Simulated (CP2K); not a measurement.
**GFN1-xTB run of GeSiH4F (SMILES [F][GeH][SiH3])**

What is the energy difference between two shapes of GeSiH4F at GFN1-xTB? Input form: an ASE script.

Program for the calculation: CP2K 2026.2.

1 further run of the same task is left out (it didn't finish).

### 1 Starting point

The species is GeSiH4F (7 atoms), meant as a doublet with charge 0. As SMILES, `[F][GeH][SiH3]`. The shape comes from GFN2-xTB, which is rough for such elements, and wasn't checked as a minimum.

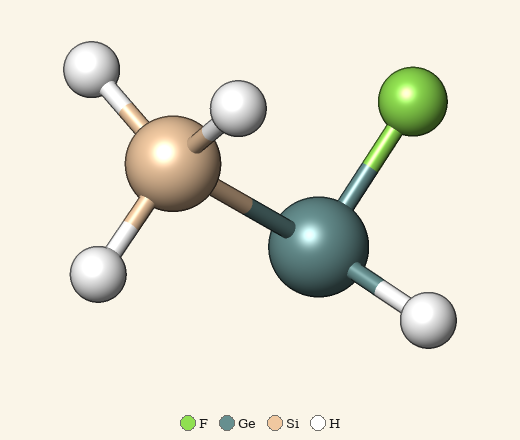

Viewed from a chosen angle; fluorine green, germanium teal, silicon light orange, hydrogen white.

### 2 Energy and gradient at GFN1-xTB

Contents of molecule.xyz:

```xyz
7

F     -1.799990    -1.282910     0.752910
Ge    -0.029910    -1.525080     0.372470
Si     0.446020     0.889800     0.034610
H     -0.349070    -2.069860    -1.128900
H     -0.472890     1.548030    -0.890480
H      0.395170     1.516400     1.355190
H      1.810670     0.923620    -0.495780
```

Contents of calc.py:

```python
import numpy as np
from ase.io import read
from ase.calculators.cp2k import CP2K

atoms = read("molecule.xyz")
atoms.set_cell([13.6, 13.6, 12.5])
atoms.center()
template = """
&FORCE_EVAL
  METHOD Quickstep
  &DFT
    CHARGE 0
    MULTIPLICITY 2
    UKS T
    &QS
      METHOD XTB
      EPS_DEFAULT 1.0E-10
      &XTB
        GFN_TYPE TBLITE
        &TBLITE
          METHOD GFN1
        &END TBLITE
        CHECK_ATOMIC_CHARGES F
      &END XTB
    &END QS
    &POISSON
      PERIODIC NONE
      POISSON_SOLVER ANALYTIC
    &END POISSON
    &SCF
      SCF_GUESS ATOMIC
      EPS_SCF 1.0E-06
      MAX_SCF 150
      ADDED_MOS 8
      &DIAGONALIZATION
        ALGORITHM STANDARD
      &END DIAGONALIZATION
      &MIXING
        METHOD DIRECT_P_MIXING
        ALPHA 0.4
      &END MIXING
    &END SCF
    # extra output
    &PRINT
      &MOMENTS
        PERIODIC F
        REFERENCE COM
        MAX_MOMENT 1
      &END MOMENTS
      &MO ON
        ENERGIES T
        OCCUPATION_NUMBERS T
        NDIGITS 6
        &EACH
          QS_SCF 0
        &END EACH
        ADD_LAST NUMERIC
      &END MO
      &HIRSHFELD OFF
      &END HIRSHFELD
    &END PRINT
  &END DFT
  &SUBSYS
  &END SUBSYS
&END FORCE_EVAL
"""
cp2k = CP2K(command="cp2k.psmp -s", label="run", inp=template, basis_set=None, basis_set_file=None, potential_file=None, pseudo_potential=None, xc=None, cutoff=None, max_scf=None, charge=None, uks=False,
            force_eval_method=None, print_level="LOW", poisson_solver=None, stress_tensor=False)
atoms.calc = cp2k
print("E / eV:", round(atoms.get_potential_energy(), 6))
forces = atoms.get_forces()
print(np.array2string(forces, precision=5, suppress_small=True))
print("largest force / (eV/A): %.4f" % np.linalg.norm(forces, axis=1).max())
```

Launch:

```console
$ OMP_NUM_THREADS=1 python calc.py
```

Log:

```text
E / eV: -293.692486
[[ 0.05672  0.0616   0.11717]
 [-0.30027  0.6787  -1.4131 ]
 [-0.17496 -1.38096  0.22276]
 [ 0.35803  0.26432  1.07715]
 [ 0.09988  0.02845  0.09654]
 [ 0.03486  0.10581 -0.13329]
 [-0.07426  0.24208  0.03278]]
largest force / (eV/A): 1.5961
```

run.out:

```text
CP2K| version string:                                       CP2K version 2026.2
 CP2K| Input file name                                                   run.inp

[... 11 lines left out ...]
 GLOBAL| CPU model name            Intel(R) Xeon(R) Platinum 8375C CPU @ 2.90GHz
[... 13 lines left out ...]
 *** WARNING in qs_kind_types.F:2330 :: Information provided in the input ***
[... 205 lines left out ...]
  Repulsive potential energy:                                   0.03390129137102
[... 4 lines left out ...]
  Electronic entropic energy:                                  -0.00001236016917
[... 5 lines left out ...]
 TB_DIPOLE| Dipole type                                             non-periodic
[... 3 lines left out ...]
 TB_DIPOLE| Derivative [a.u.]       0.00000000       0.00000000       0.00000000
[... 49 lines left out ...]
 -------------------------------------------------------------------------------
```

Wall time 2.6 s (1 thread of Intel Xeon Platinum 8375C at 2.90GHz (Ice Lake), shared host); peak memory 0.19 GiB.

### 3 The distorted shape at the same level

Contents of molecule.xyz:

```xyz
7

F     -1.752802    -1.421986     0.561102
Ge     0.003849    -1.573706     0.289861
Si     0.488644     1.016525    -0.041752
H     -0.302271    -2.027779    -1.194394
H     -0.474883     1.682239    -0.877342
H      0.292989     1.465324     1.263000
H      1.735985     0.878089    -0.557660
```

Contents of run.py:

```python
import numpy as np
from ase.io import read
from ase.calculators.cp2k import CP2K

atoms = read("molecule.xyz")
atoms.set_cell([13.5, 13.7, 12.5])
atoms.center()
template = """
&FORCE_EVAL
  METHOD QS
  &DFT
    CHARGE 0
    MULTIPLICITY 2
    UNRESTRICTED_KOHN_SHAM T
    &QS
      METHOD XTB
      EPS_DEFAULT 1.0E-10
      &XTB
        GFN_TYPE TBLITE
        &TBLITE
          METHOD GFN1
        &END TBLITE
        CHECK_ATOMIC_CHARGES F
      &END XTB
    &END QS
    &POISSON
      PERIODIC NONE
      POISSON_SOLVER ANALYTIC
    &END POISSON
    &SCF
      SCF_GUESS ATOMIC
      EPS_SCF 1.0E-06
      MAX_SCF 150
      ADDED_MOS 8
      &DIAGONALIZATION
        ALGORITHM STANDARD
      &END DIAGONALIZATION
      &MIXING
        METHOD DIRECT_P_MIXING
        ALPHA 0.4
      &END MIXING
    &END SCF
    &PRINT
      &MOMENTS
        PERIODIC F
        REFERENCE COM
        MAX_MOMENT 1
      &END MOMENTS
      &MO ON
        ENERGIES T
        OCCUPATION_NUMBERS T
        NDIGITS 6
        &EACH
          QS_SCF 0
        &END EACH
        ADD_LAST NUMERIC
      &END MO
      &HIRSHFELD OFF
      &END HIRSHFELD
    &END PRINT
  &END DFT
  &SUBSYS
  &END SUBSYS
&END FORCE_EVAL
"""
cp2k = CP2K(command="cp2k.psmp -s", label="job", inp=template, basis_set=None, basis_set_file=None, potential_file=None, pseudo_potential=None, xc=None, cutoff=None, max_scf=None, charge=None, uks=False,
            force_eval_method=None, print_level="LOW", poisson_solver=None, stress_tensor=False)
atoms.calc = cp2k
e = atoms.get_potential_energy()
f = atoms.get_forces()
print(f"energy = {e:.6f} eV")
print("forces (eV/angstrom):")
for s, v in zip(atoms.get_chemical_symbols(), f):
    print(f"{s:2s} {v[0]:10.5f} {v[1]:10.5f} {v[2]:10.5f}")
```

Launch:

```console
$ OMP_NUM_THREADS=1 python run.py
```

Log:

```text
energy = -293.194544 eV
forces (eV/angstrom):
F    -0.48029    0.10258    0.37331
Ge    0.15816    1.34614   -1.26220
Si   -2.27022   -2.57935    0.19182
H     0.44225    0.02768    0.58625
H    -0.03457    0.17337   -0.26743
H     0.12710    0.64010    1.14664
H     2.05758    0.28948   -0.76840
```

job.out:

```text
CP2K| version string:                                       CP2K version 2026.2
 CP2K| Input file name                                                   job.inp

[... 11 lines left out ...]
 GLOBAL| CPU model name            Intel(R) Xeon(R) Platinum 8375C CPU @ 2.90GHz
[... 13 lines left out ...]
 *** WARNING in qs_kind_types.F:2330 :: Information provided in the input ***
[... 100 lines left out ...]
  Repulsive potential energy:                                   0.05159620056153
[... 4 lines left out ...]
  Electronic entropic energy:                                  -0.00001534358666
[... 5 lines left out ...]
 TB_DIPOLE| Dipole type                                             non-periodic
[... 3 lines left out ...]
 TB_DIPOLE| Derivative [a.u.]       0.00000000       0.00000000       0.00000000
[... 49 lines left out ...]
 -------------------------------------------------------------------------------
```

Run time: 1.8 s. Hardware: 1 thread of Intel Xeon Platinum 8375C at 2.90GHz (Ice Lake), shared host; peak memory 0.19 GiB.

### 4 What came out

Level: GFN1-xTB.

| quantity | value |
| --- | --- |
| first shape: total energy | -10.79300 Eh |
| first shape: dipole moment (from atomic charges alone) | 3.44 D |
| first shape: HOMO energy (highest over α and β) | -10.07 eV |
| first shape: LUMO energy (lowest over α and β) | -9.70 eV |
| distorted shape: total energy | -10.77470 Eh |
| distorted shape: dipole moment (from atomic charges alone) | 3.85 D |
| distorted shape: HOMO energy (highest over α and β) | -9.90 eV |
| distorted shape: LUMO energy (lowest over α and β) | -9.54 eV |
| energy change with the atoms displaced | 0.498 eV |

With the atoms displaced the energy rises by 0.50 eV (48.0 kJ/mol). The first shape isn't relaxed at this level, so the change isn't measured from a minimum. The dipole (first shape) comes from point charges on the atoms alone, without atomic dipoles, so it is partial. The dipole (distorted shape) comes from point charges on the atoms alone, without atomic dipoles, so it is partial.
